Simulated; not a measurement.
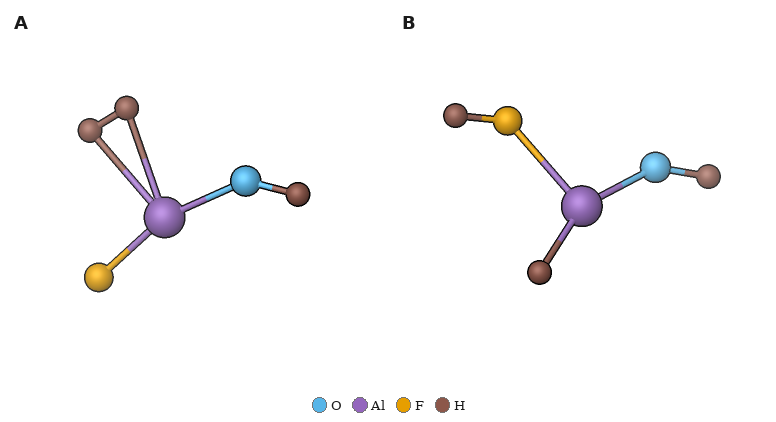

2 stationary structures of one formula. The species has charge +1 and is a spin singlet. Geometries: PBE0-D4/def2-TZVP. Electronic energies: RHF-CCSD(T) (frozen core)/def2-TZVPP, without zero-point energy. No frequency run is at hand to confirm each as a minimum.

> Rank them by energy, lowest first.

A is lowest (Cs); B lies 27.2 kJ/mol above it (Cs).

Give E(B) − E(A) in kJ/mol at these levels too: RHF-CCSD(T) (frozen core)/def2-TZVPP; ωB97M-V/def2-TZVPP; PBE-D4/def2-TZVPP; B3LYP-D4/def2-TZVPP; PBE0-D4/def2-TZVP; PBE0-D4/def2-TZVPP; r2SCAN-D4/def2-TZVPP.

```csv
level,E(B) − E(A) (kJ/mol)
RHF-CCSD(T) (frozen core)/def2-TZVPP,+27.2
ωB97M-V/def2-TZVPP,+20.1
PBE-D4/def2-TZVPP,+26.6
B3LYP-D4/def2-TZVPP,+25.2
PBE0-D4/def2-TZVP,+25.4
PBE0-D4/def2-TZVPP,+21.3
r2SCAN-D4/def2-TZVPP,+33.1
```

Run times: 14 timed runs behind this (inputs of 6 atoms) took 1.1 to 19 s of wall time each (median 2.4 s), on 2 threads of Arm Neoverse V1. The hosts were shared, and the program was a development build.
